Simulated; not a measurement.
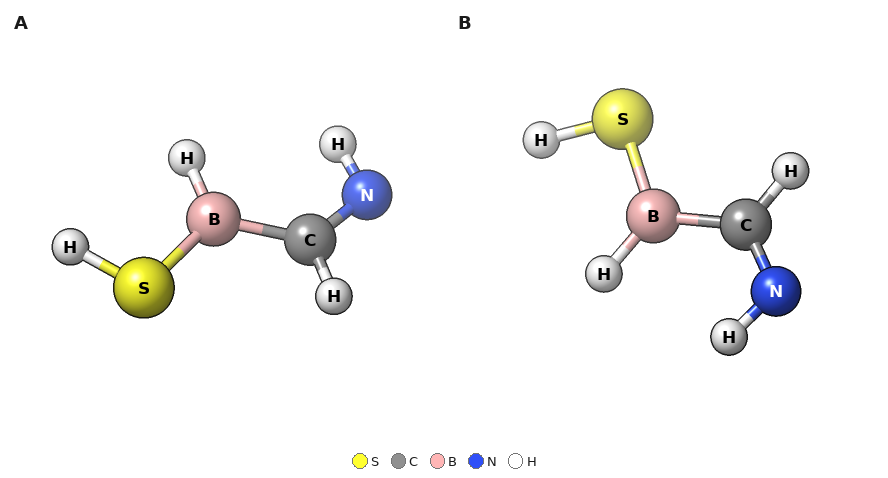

Distant atoms are faded towards the background colour. The geometry was computed by an optimisation with PBE-D4/def2-SVP. No frequency run is at hand to confirm it as a minimum.

Question: How are A and B related: the same structure turned, mirror images, conformers, diastereomers or constitutional isomers?

Answer: They are the same structure, CH4BNS, seen from two directions. With point group Cs it is achiral, so its mirror image would be the same too.

Cost: the calculation behind this (8 atoms in its input) took 23 s of wall time on 2 threads of Arm Neoverse V2. The host was shared, so the time is rough. The program was a development build.
